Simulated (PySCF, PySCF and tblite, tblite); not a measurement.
# C5H10BrF: conformers and averaged spectra, part 2 of 4

PySCF and tblite. Atoms count from 0. The steps go on from the part before.

## 5. GFN2-xTB relaxation, conformer 7

The job: settings as JSON, then the geometry in Å.

```
{"job": {"xc": "GFN2-xTB", "basis": "xTB", "kind": "relax"}, "charge": 0, "multiplicity": 1}
F     -2.897900     0.449300    -0.874300
C     -2.410700     0.035900     0.308600
C     -0.974100    -0.468300     0.117100
C     -0.058600     0.672900    -0.351000
C      1.354800     0.193500    -0.701900
C      2.129900    -0.500000     0.394500
Br     2.567000     0.729900     1.840200
H     -3.042700    -0.768900     0.689600
H     -2.443000     0.864200     1.023600
H     -0.627300    -0.897000     1.057700
H     -0.989900    -1.258900    -0.645100
H     -0.015700     1.435400     0.434500
H     -0.494900     1.149000    -1.218600
H      1.928400     1.060700    -1.073900
H      1.274900    -0.487900    -1.555600
H      1.595000    -1.342200     0.847300
H      3.097900    -0.855500     0.022800
```

Log:

```text
step      E/eV     max force
  0    -670.11487    1.254
  1    -670.14674    0.189
  2    -670.15146    0.180
  3    -670.15753    0.197
  4    -670.15997    0.166
  5    -670.16181    0.093
  6    -670.16288    0.099
  7    -670.16405    0.091
  8    -670.16498    0.082
  9    -670.16577    0.061
 10    -670.16650    0.082
 11    -670.16732    0.098
 12    -670.16817    0.079
 13    -670.16889    0.065
 14    -670.16941    0.050
 15    -670.16981    0.047
 16    -670.17017    0.047
 17    -670.17052    0.052
 18    -670.17087    0.043
 19    -670.17117    0.044
 20    -670.17145    0.039
 21    -670.17145    0.039
 22    -670.17158    0.031
 23    -670.17180    0.025
 24    -670.17187    0.024
 25    -670.17199    0.019
 26    -670.17206    0.021
 27    -670.17216    0.026
 28    -670.17227    0.023
 29    -670.17237    0.025
 30    -670.17245    0.020
 31    -670.17253    0.021
 32    -670.17260    0.018
 33    -670.17266    0.020
 34    -670.17272    0.017
 35    -670.17278    0.021
 36    -670.17284    0.023
 37    -670.17291    0.027
 38    -670.17298    0.023
 39    -670.17303    0.018
 40    -670.17308    0.017
 41    -670.17314    0.027
 42    -670.17319    0.031
 43    -670.17322    0.019
 44    -670.17324    0.009
 45    -670.17325    0.012
 46    -670.17327    0.013
 47    -670.17328    0.013
 48    -670.17329    0.008
 49    -670.17330    0.009
 50    -670.17331    0.008
 51    -670.17332    0.010
 52    -670.17333    0.008
 53    -670.17334    0.007
 54    -670.17335    0.007
 55    -670.17336    0.009
 56    -670.17337    0.009
 57    -670.17338    0.007
 58    -670.17338    0.007
 59    -670.17339    0.008
 60    -670.17340    0.008
 61    -670.17341    0.008
 62    -670.17343    0.008
 63    -670.17344    0.007
 64    -670.17345    0.008
 65    -670.17347    0.011
 66    -670.17348    0.010
 67    -670.17350    0.009
 68    -670.17351    0.007
 69    -670.17351    0.008
 70    -670.17353    0.009
 71    -670.17354    0.012
 72    -670.17357    0.012
 73    -670.17360    0.013
 74    -670.17362    0.014
 75    -670.17364    0.012
 76    -670.17366    0.011
 77    -670.17368    0.010
 78    -670.17370    0.011
 79    -670.17372    0.010
 80    -670.17373    0.008
 81    -670.17374    0.006
 82    -670.17374    0.005
 83    -670.17375    0.005
 84    -670.17375    0.005
 85    -670.17376    0.006
 86    -670.17376    0.006
 87    -670.17377    0.006
 88    -670.17378    0.007
 89    -670.17378    0.007
 90    -670.17379    0.005
 91    -670.17380    0.004
 92    -670.17380    0.004
 93    -670.17380    0.004
 94    -670.17380    0.002
```

Relaxing gained 0.059 eV and moved the atoms by 0.07 Å on average (rms).

GFN2-xTB relaxation, conformer 8:

The job: settings as JSON, then the geometry in Å.

```
{"job": {"xc": "GFN2-xTB", "basis": "xTB", "kind": "relax"}, "charge": 0, "multiplicity": 1}
F     -2.447200    -0.058600     1.880300
C     -2.535700    -0.097100     0.515400
C     -1.217300    -0.652200    -0.026500
C     -0.045500     0.273500     0.293200
C      1.262200    -0.290700    -0.265600
C      2.451700     0.620500    -0.029100
Br     3.038600     0.541900     1.825000
H     -2.729500     0.913500     0.163800
H     -3.364400    -0.754100     0.259100
H     -1.048200    -1.642100     0.403000
H     -1.318700    -0.766100    -1.117600
H      0.030800     0.371200     1.390900
H     -0.235100     1.267100    -0.099600
H      1.147100    -0.404800    -1.360300
H      1.449600    -1.281900     0.133900
H      3.315500     0.300300    -0.606100
H      2.239300     1.671500    -0.249200
```

Log:

```text
step      E/eV     max force
  0    -670.12346    0.825
  1    -670.14335    0.199
  2    -670.14611    0.156
  3    -670.15020    0.139
  4    -670.15136    0.111
  5    -670.15240    0.064
  6    -670.15288    0.055
  7    -670.15343    0.055
  8    -670.15387    0.047
  9    -670.15431    0.049
 10    -670.15474    0.052
 11    -670.15519    0.045
 12    -670.15562    0.046
 13    -670.15597    0.049
 14    -670.15624    0.039
 15    -670.15624    0.039
 16    -670.15636    0.030
 17    -670.15665    0.034
 18    -670.15677    0.034
 19    -670.15706    0.035
 20    -670.15725    0.028
 21    -670.15744    0.025
 22    -670.15759    0.026
 23    -670.15776    0.036
 24    -670.15796    0.047
 25    -670.15817    0.045
 26    -670.15837    0.037
 27    -670.15859    0.036
 28    -670.15885    0.036
 29    -670.15916    0.050
 30    -670.15945    0.041
 31    -670.15969    0.034
 32    -670.15988    0.035
 33    -670.16002    0.029
 34    -670.16010    0.020
 35    -670.16014    0.013
 36    -670.16017    0.016
 37    -670.16020    0.016
 38    -670.16023    0.015
 39    -670.16025    0.011
 40    -670.16026    0.009
 41    -670.16026    0.009
 42    -670.16027    0.011
 43    -670.16028    0.008
 44    -670.16029    0.008
 45    -670.16030    0.010
 46    -670.16032    0.012
 47    -670.16033    0.013
 48    -670.16035    0.010
 49    -670.16036    0.010
 50    -670.16038    0.011
 51    -670.16040    0.012
 52    -670.16044    0.015
 53    -670.16048    0.016
 54    -670.16052    0.017
 55    -670.16057    0.019
 56    -670.16062    0.017
 57    -670.16065    0.011
 58    -670.16068    0.011
 59    -670.16070    0.014
 60    -670.16074    0.020
 61    -670.16078    0.020
 62    -670.16082    0.012
 63    -670.16083    0.010
 64    -670.16085    0.008
 65    -670.16086    0.008
 66    -670.16087    0.008
 67    -670.16088    0.005
 68    -670.16089    0.006
 69    -670.16089    0.005
 70    -670.16089    0.004
 71    -670.16090    0.005
 72    -670.16090    0.005
 73    -670.16091    0.007
 74    -670.16092    0.009
 75    -670.16093    0.009
 76    -670.16094    0.008
 77    -670.16095    0.007
 78    -670.16096    0.007
 79    -670.16096    0.005
 80    -670.16097    0.006
 81    -670.16097    0.006
 82    -670.16098    0.005
 83    -670.16098    0.006
 84    -670.16099    0.005
 85    -670.16099    0.004
```

Gain 0.038 eV; displacement 0.08 Å root mean square.

## 6. Shieldings, conformer 1: B3LYP/pcSseg-1 in methanol

The job: settings as JSON, then the geometry in Å.

```
{"job": {"xc": "B3LYP", "basis": "pcSseg-1", "solvent": "methanol", "kind": "nmr", "pop": true}, "charge": 0, "multiplicity": 1}
F     -2.517048    -1.058702    -1.442760
C     -2.514890    -0.062783    -0.494300
C     -1.287297    -0.186535     0.396077
C      0.000264     0.062096    -0.387011
C      1.239224    -0.133379     0.482397
C      2.527656     0.107988    -0.281224
Br     2.707913     1.981195    -0.817240
H     -3.441167    -0.176951     0.077790
H     -2.525120     0.886738    -1.039047
H     -1.380254     0.534209     1.210082
H     -1.268207    -1.190250     0.826264
H     -0.010652     1.081530    -0.780234
H      0.037255    -0.626257    -1.234700
H      1.264508    -1.160220     0.858685
H      1.193085     0.537106     1.344302
H      3.403480    -0.110767     0.328284
H      2.564253    -0.472987    -1.201959
```

Log:

```text
coarse grid: 63256 points
cycle   1  E = -2870.2318697481  dE = -6.960e-01  |g| = 8.867e-01  |ddm| = 3.543e+00
cycle   2  E = -2870.2039170423  dE =  2.795e-02  |g| = 8.018e-01  |ddm| = 8.636e-01
cycle   3  E = -2870.2894329834  dE = -8.552e-02  |g| = 2.136e-01  |ddm| = 6.093e-01
cycle   4  E = -2870.2961324625  dE = -6.699e-03  |g| = 4.262e-02  |ddm| = 1.312e-01
cycle   5  E = -2870.2963948939  dE = -2.624e-04  |g| = 1.078e-02  |ddm| = 3.317e-02
cycle   6  E = -2870.2964220605  dE = -2.717e-05  |g| = 1.629e-03  |ddm| = 9.760e-03
cycle   7  E = -2870.2964224830  dE = -4.225e-07  |g| = 5.585e-04  |ddm| = 1.573e-03
final grid: 134440 points
cycle   8  E = -2870.2962036592  dE = -7.195e-08  |g| = 6.970e-04  |ddm| = 2.185e-03
cycle   9  E = -2870.2962036083  dE =  5.086e-08  |g| = 8.621e-04  |ddm| = 1.243e-03
cycle  10  E = -2870.2962037597  dE = -1.514e-07  |g| = 5.776e-05  |ddm| = 6.482e-04
cycle  11  E = -2870.2962037605  dE = -7.649e-10  |g| = 1.090e-05  |ddm| = 5.236e-05
converged SCF energy = -2870.2962037605

GIAO shielding tensors (ppm)
atom      isotropic    diamagn.    paramagn.     s11        s22        s33       span
  0 F      426.231     475.413     -49.182    378.276    437.803    462.614     84.338
  1 C       91.859     239.482    -147.623     54.652     76.499    144.425     89.773
  2 C      144.860     247.126    -102.266    132.107    142.293    160.180     28.074
  3 C      150.988     249.698     -98.710    132.660    154.212    166.091     33.431
  4 C      142.136     246.183    -104.047    131.124    136.531    158.753     27.630
  5 C      129.576     244.390    -114.814     92.336    136.969    159.422     67.086
  6 Br    2358.803    3122.985    -764.182   1853.741   2196.303   3026.365   1172.623
  7 H       26.643      26.473       0.169     21.923     27.067     30.938      9.014
  8 H       27.000      28.279      -1.279     22.849     27.522     30.630      7.781
  9 H       30.379      31.282      -0.903     25.868     29.978     35.290      9.422
 10 H       29.955      31.197      -1.242     25.714     29.415     34.736      9.023
 11 H       29.880      32.450      -2.571     23.561     30.696     35.382     11.821
 12 H       30.249      33.082      -2.833     24.913     31.418     34.416      9.502
 13 H       29.817      31.095      -1.278     24.499     29.266     35.684     11.185
 14 H       30.144      31.090      -0.947     25.641     30.770     34.020      8.379
 15 H       27.644      27.152       0.492     20.258     27.356     35.317     15.058
 16 H       28.060      28.553      -0.492     21.935     27.217     35.029     13.094
```

It took 31 s on 1 thread of Arm Neoverse V2, shared host; peak memory 0.97 GiB.

Key values: HOMO -7.59 eV, LUMO 0.05 eV; dipole 2.59 D.

The fields below are evaluated on a grid from the run's orbitals.

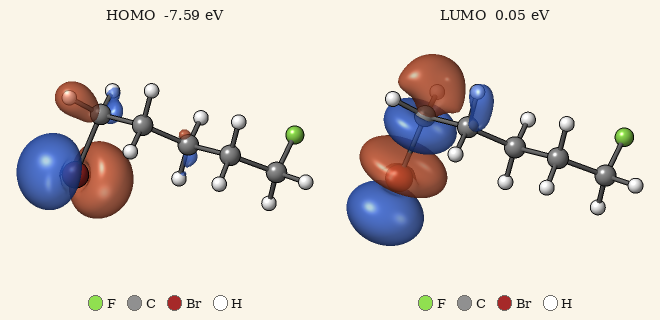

Frontier orbitals at B3LYP/pcSseg-1; each surface holds 70 % of the orbital's density, blue and red mark the sign.

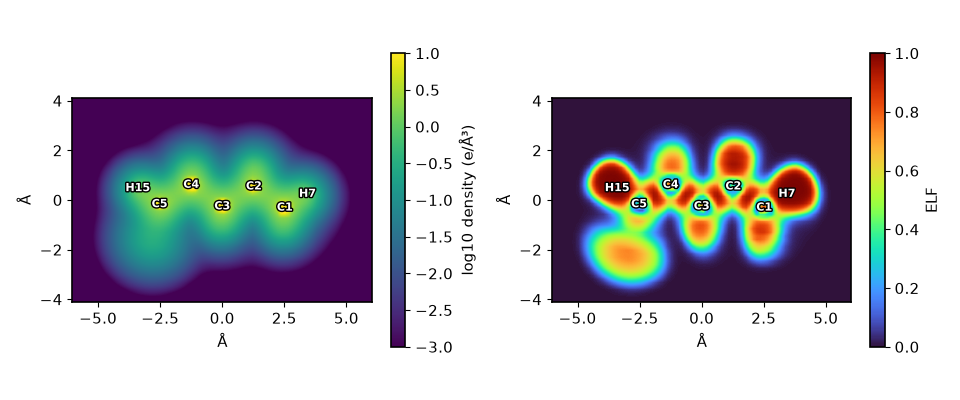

Density (left) and ELF (right) in a plane through or near 7 of the atoms.

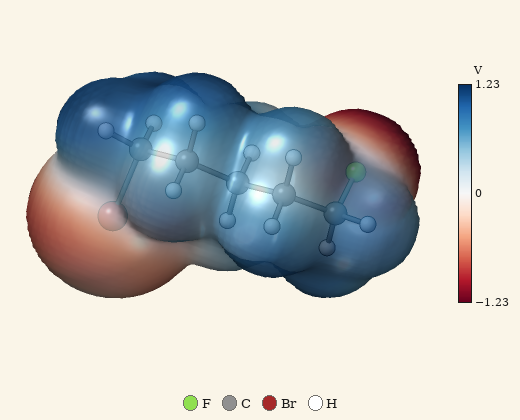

Electrostatic potential on the surface of density 0.002 e/bohr³; red is low, blue high. It runs from -1.23 V near F0 to 1.13 V near H15.

## 7. Shieldings, conformer 2: B3LYP/pcSseg-1 in methanol

The job: settings as JSON, then the geometry in Å.

```
{"job": {"xc": "B3LYP", "basis": "pcSseg-1", "solvent": "methanol", "kind": "nmr", "pop": false}, "charge": 0, "multiplicity": 1}
F      3.647358    -0.349173     0.051125
C      2.490342     0.380222     0.180898
C      1.280716    -0.499592    -0.099962
C     -0.017136     0.291708     0.028270
C     -1.238036    -0.586177    -0.237849
C     -2.541966     0.183160    -0.139218
Br    -2.869762     0.818780     1.682046
H      2.560904     1.208992    -0.531804
H      2.476666     0.769852     1.204119
H      1.371818    -0.912002    -1.107358
H      1.281284    -1.333431     0.605142
H     -0.007215     1.124647    -0.679924
H     -0.084527     0.710144     1.035232
H     -1.250493    -1.419034     0.469082
H     -1.175403    -1.004899    -1.246460
H     -2.534848     1.071194    -0.770226
H     -3.396699    -0.442359    -0.392742
```

Log:

```text
coarse grid: 63256 points
cycle   1  E = -2870.2326232761  dE = -6.973e-01  |g| = 8.843e-01  |ddm| = 3.546e+00
cycle   2  E = -2870.2081153725  dE =  2.451e-02  |g| = 7.879e-01  |ddm| = 8.923e-01
cycle   3  E = -2870.2893429878  dE = -8.123e-02  |g| = 2.077e-01  |ddm| = 6.242e-01
cycle   4  E = -2870.2956003413  dE = -6.257e-03  |g| = 4.274e-02  |ddm| = 1.342e-01
cycle   5  E = -2870.2958729391  dE = -2.726e-04  |g| = 1.050e-02  |ddm| = 3.415e-02
cycle   6  E = -2870.2958988995  dE = -2.596e-05  |g| = 1.698e-03  |ddm| = 9.718e-03
cycle   7  E = -2870.2958993873  dE = -4.878e-07  |g| = 5.475e-04  |ddm| = 1.626e-03
final grid: 134440 points
cycle   8  E = -2870.2956638205  dE = -1.015e-07  |g| = 6.728e-04  |ddm| = 2.293e-03
cycle   9  E = -2870.2956637768  dE =  4.363e-08  |g| = 8.178e-04  |ddm| = 1.183e-03
cycle  10  E = -2870.2956639172  dE = -1.404e-07  |g| = 4.876e-05  |ddm| = 6.109e-04
cycle  11  E = -2870.2956639177  dE = -5.139e-10  |g| = 1.147e-05  |ddm| = 4.828e-05
converged SCF energy = -2870.2956639177

GIAO shielding tensors (ppm)
atom      isotropic    diamagn.    paramagn.     s11        s22        s33       span
  0 F      418.540     469.024     -50.484    389.884    404.101    461.636     71.752
  1 C       91.433     243.377    -151.944     48.079     72.824    153.397    105.318
  2 C      145.044     246.349    -101.305    121.428    147.075    166.629     45.201
  3 C      154.767     250.310     -95.542    138.894    159.086    166.321     27.427
  4 C      142.132     246.343    -104.211    130.997    136.980    158.420     27.422
  5 C      129.646     244.498    -114.852     92.224    137.120    159.593     67.369
  6 Br    2360.677    3123.074    -762.397   1862.112   2195.464   3024.456   1162.345
  7 H       26.870      28.893      -2.022     22.170     28.817     29.623      7.453
  8 H       26.856      28.881      -2.025     22.145     28.552     29.872      7.727
  9 H       29.945      31.051      -1.106     25.900     29.828     34.106      8.206
 10 H       30.053      31.095      -1.041     26.091     30.229     33.839      7.748
 11 H       30.814      33.345      -2.531     25.784     31.480     35.178      9.395
 12 H       29.986      32.608      -2.622     23.358     30.926     35.675     12.317
 13 H       30.114      31.085      -0.972     25.625     30.726     33.990      8.365
 14 H       29.759      31.033      -1.274     24.431     29.283     35.562     11.131
 15 H       28.079      28.636      -0.558     21.849     27.239     35.148     13.299
 16 H       27.657      27.114       0.543     20.275     27.358     35.339     15.064
```

Run time: 23 s. Hardware: 1 thread of Arm Neoverse V2, shared host; peak memory 1.1 GiB.

Key values: HOMO -7.60 eV, LUMO 0.04 eV; dipole 2.64 D.

## 8. Shieldings, conformer 3: B3LYP/pcSseg-1 in methanol

The job: settings as JSON, then the geometry in Å.

```
{"job": {"xc": "B3LYP", "basis": "pcSseg-1", "solvent": "methanol", "kind": "nmr", "pop": false}, "charge": 0, "multiplicity": 1}
F     -2.522633     1.569967     0.651320
C     -2.539009     0.236112     0.319573
C     -1.328223    -0.113026    -0.533356
C     -0.023194     0.076766     0.238238
C      1.192631    -0.263995    -0.621056
C      2.476528    -0.043083     0.156110
Br     4.038586    -0.502913    -0.926459
H     -3.474818     0.060822    -0.220377
H     -2.541357    -0.319149     1.263413
H     -1.427300    -1.149860    -0.858573
H     -1.326183     0.525586    -1.418714
H     -0.032216    -0.560570     1.126254
H      0.042577     1.114461     0.572164
H      1.197301     0.361038    -1.517192
H      1.134049    -1.306930    -0.942668
H      2.600264     1.000926     0.441660
H      2.525999    -0.674123     1.042922
```

Log:

```text
coarse grid: 63256 points
cycle   1  E = -2870.2330746694  dE = -7.010e-01  |g| = 8.851e-01  |ddm| = 3.560e+00
cycle   2  E = -2870.2041417764  dE =  2.893e-02  |g| = 8.026e-01  |ddm| = 8.611e-01
cycle   3  E = -2870.2898363923  dE = -8.569e-02  |g| = 2.134e-01  |ddm| = 6.145e-01
cycle   4  E = -2870.2966253635  dE = -6.789e-03  |g| = 4.103e-02  |ddm| = 1.345e-01
cycle   5  E = -2870.2968665615  dE = -2.412e-04  |g| = 1.101e-02  |ddm| = 3.206e-02
cycle   6  E = -2870.2968949532  dE = -2.839e-05  |g| = 1.623e-03  |ddm| = 1.001e-02
cycle   7  E = -2870.2968953919  dE = -4.387e-07  |g| = 5.768e-04  |ddm| = 1.539e-03
final grid: 134440 points
cycle   8  E = -2870.2967168591  dE = -6.877e-08  |g| = 7.045e-04  |ddm| = 1.981e-03
cycle   9  E = -2870.2967168051  dE =  5.408e-08  |g| = 8.654e-04  |ddm| = 1.195e-03
cycle  10  E = -2870.2967169683  dE = -1.632e-07  |g| = 5.653e-05  |ddm| = 6.230e-04
cycle  11  E = -2870.2967169689  dE = -6.671e-10  |g| = 9.454e-06  |ddm| = 4.935e-05
converged SCF energy = -2870.2967169689

GIAO shielding tensors (ppm)
atom      isotropic    diamagn.    paramagn.     s11        s22        s33       span
  0 F      425.904     476.006     -50.101    378.176    437.283    462.254     84.078
  1 C       91.886     239.351    -147.465     54.466     76.801    144.391     89.925
  2 C      144.397     247.492    -103.095    131.213    141.690    160.288     29.075
  3 C      150.311     249.809     -99.498    128.554    154.005    168.374     39.821
  4 C      139.201     247.115    -107.914    111.526    134.332    171.744     60.218
  5 C      132.921     243.837    -110.915     96.452    134.037    168.275     71.823
  6 Br    2318.243    3120.827    -802.584   1816.834   2091.385   3046.511   1229.677
  7 H       26.651      26.402       0.249     21.936     27.081     30.935      8.999
  8 H       27.022      28.465      -1.443     22.670     27.464     30.933      8.263
  9 H       30.313      31.289      -0.976     25.899     30.051     34.989      9.090
 10 H       29.921      31.189      -1.268     25.782     29.770     34.212      8.430
 11 H       30.556      33.613      -3.057     25.730     31.292     34.647      8.917
 12 H       30.115      33.493      -3.378     24.722     31.707     33.916      9.193
 13 H       29.966      31.342      -1.376     24.773     32.307     32.816      8.043
 14 H       29.931      31.314      -1.382     24.848     32.288     32.658      7.810
 15 H       28.068      28.339      -0.271     21.060     28.736     34.408     13.348
 16 H       28.069      28.359      -0.290     20.991     28.803     34.412     13.421
```

It took 25 s on 1 thread of Arm Neoverse V2, shared host; peak memory 1.1 GiB.

Key values: HOMO -7.62 eV, LUMO 0.03 eV; dipole 2.81 D.

## 9. Shieldings, conformer 4: B3LYP/pcSseg-1 in methanol

The job: settings as JSON, then the geometry in Å.

```
{"job": {"xc": "B3LYP", "basis": "pcSseg-1", "solvent": "methanol", "kind": "nmr", "pop": false}, "charge": 0, "multiplicity": 1}
F     -2.115068     1.204757    -0.584813
C     -2.256021    -0.047747    -0.031892
C     -1.122776    -0.974087    -0.452638
C      0.203212    -0.688759     0.252664
C      0.829642     0.637341    -0.173492
C      2.156117     0.897479     0.512535
Br     3.520414    -0.404073    -0.018016
H     -3.222218    -0.425352    -0.381406
H     -2.283136     0.092557     1.053976
H     -1.434080    -1.994834    -0.224741
H     -0.990231    -0.893649    -1.533212
H      0.896986    -1.500040     0.019331
H      0.043789    -0.688252     1.334577
H      0.163964     1.465304     0.078858
H      0.968271     0.642301    -1.257230
H      2.560362     1.872688     0.245488
H      2.073776     0.816396     1.595946
```

Log:

```text
coarse grid: 63256 points
cycle   1  E = -2870.2304930091  dE = -6.964e-01  |g| = 8.858e-01  |ddm| = 3.535e+00
cycle   2  E = -2870.2023283995  dE =  2.816e-02  |g| = 8.014e-01  |ddm| = 8.650e-01
cycle   3  E = -2870.2877956442  dE = -8.547e-02  |g| = 2.152e-01  |ddm| = 6.113e-01
cycle   4  E = -2870.2945623096  dE = -6.767e-03  |g| = 4.237e-02  |ddm| = 1.322e-01
cycle   5  E = -2870.2948114466  dE = -2.491e-04  |g| = 1.129e-02  |ddm| = 3.292e-02
cycle   6  E = -2870.2948410863  dE = -2.964e-05  |g| = 1.447e-03  |ddm| = 1.018e-02
cycle   7  E = -2870.2948414000  dE = -3.137e-07  |g| = 5.396e-04  |ddm| = 1.448e-03
final grid: 134440 points
cycle   8  E = -2870.2948486015  dE = -8.996e-08  |g| = 6.284e-04  |ddm| = 2.142e-03
cycle   9  E = -2870.2948485677  dE =  3.380e-08  |g| = 7.489e-04  |ddm| = 1.093e-03
cycle  10  E = -2870.2948486824  dE = -1.146e-07  |g| = 4.236e-05  |ddm| = 5.564e-04
cycle  11  E = -2870.2948486827  dE = -3.170e-10  |g| = 7.687e-06  |ddm| = 3.967e-05
converged SCF energy = -2870.2948486827

GIAO shielding tensors (ppm)
atom      isotropic    diamagn.    paramagn.     s11        s22        s33       span
  0 F      414.154     477.659     -63.505    370.671    405.906    465.883     95.212
  1 C       88.945     239.507    -150.561     50.400     76.524    139.912     89.513
  2 C      145.872     247.415    -101.543    136.477    147.222    153.916     17.439
  3 C      147.770     248.337    -100.567    131.855    149.817    161.639     29.784
  4 C      142.115     247.144    -105.028    131.973    134.672    159.701     27.729
  5 C      129.087     244.677    -115.591     90.115    136.924    160.221     70.106
  6 Br    2376.945    3122.652    -745.707   1872.900   2228.625   3029.310   1156.409
  7 H       26.594      26.592       0.003     21.559     27.030     31.194      9.635
  8 H       26.944      28.910      -1.966     22.892     27.133     30.807      7.915
  9 H       30.001      29.511       0.489     24.799     28.864     36.339     11.540
 10 H       30.064      30.716      -0.653     26.329     29.217     34.644      8.315
 11 H       29.433      31.274      -1.841     22.812     30.224     35.262     12.450
 12 H       30.567      32.540      -1.973     26.236     30.479     34.986      8.749
 13 H       29.411      32.118      -2.707     22.906     29.384     35.943     13.038
 14 H       30.285      31.517      -1.232     25.521     31.368     33.965      8.445
 15 H       27.670      27.637       0.034     20.200     27.656     35.154     14.954
 16 H       28.091      28.696      -0.605     21.622     27.523     35.128     13.506
```

Run time: 25 s. Hardware: 1 thread of Arm Neoverse V2, shared host; peak memory 1.1 GiB.

In short: HOMO -7.57 eV, LUMO 0.06 eV; dipole 2.64 D.

(Continued in part 3 of 4.)
